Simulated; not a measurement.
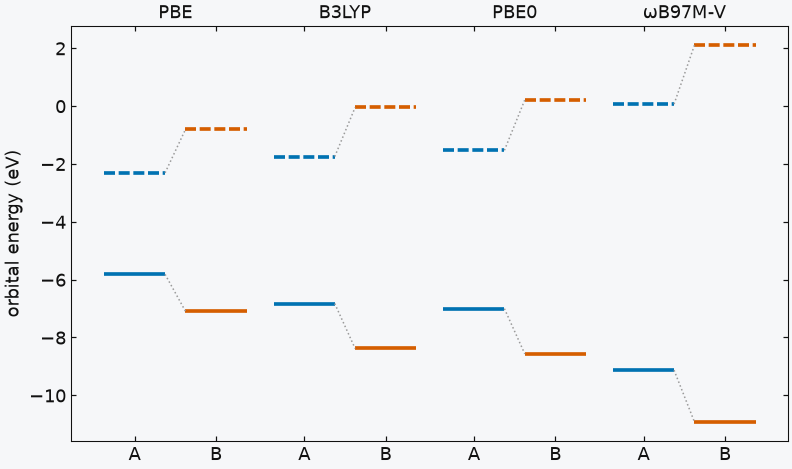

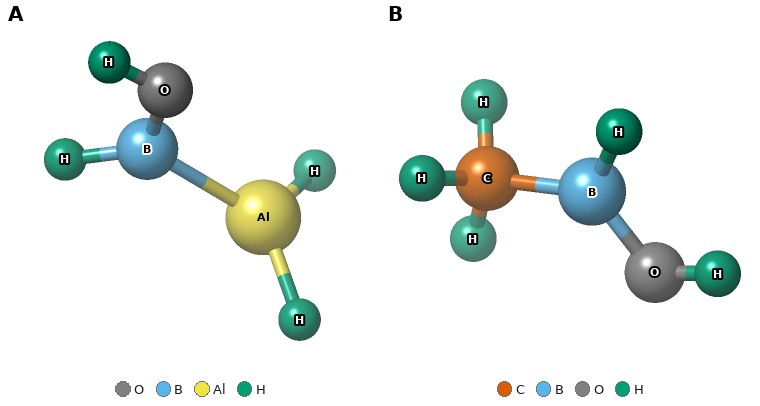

One change: A, AlBH₄O (SMILES O[BH][AlH2]), becomes B, CH₅BO (SMILES CBO). AlH₂ on B is replaced by CH₃. HOMO (solid) and LUMO (dashed) computed in def2-TZVPP at PBE0-D4/def2-TZVP geometries, both minima by their frequencies, gas phase. Empty levels above zero depend strongly on the basis.

### What does the change do to HOMO and LUMO?

PBE: the HOMO falls by 1.28 eV, the LUMO rises by 1.50 eV, and the separation goes from 3.51 to 6.29 eV. B3LYP: the HOMO falls by 1.55 eV, the LUMO rises by 1.70 eV, and the separation goes from 5.08 to 8.33 eV. PBE0: the HOMO falls by 1.56 eV, the LUMO rises by 1.74 eV, and the separation goes from 5.47 to 8.78 eV. ωB97M-V: the HOMO falls by 1.79 eV, the LUMO rises by 2.03 eV, and the separation goes from 9.20 to 13.02 eV.

### Do the functionals agree on the effect?

They agree on the direction for both levels; the HOMO shift lies between −1.79 and −1.28 eV and the LUMO shift between 1.50 and 2.03 eV, while the separations themselves differ by up to 6.7 eV between functionals.
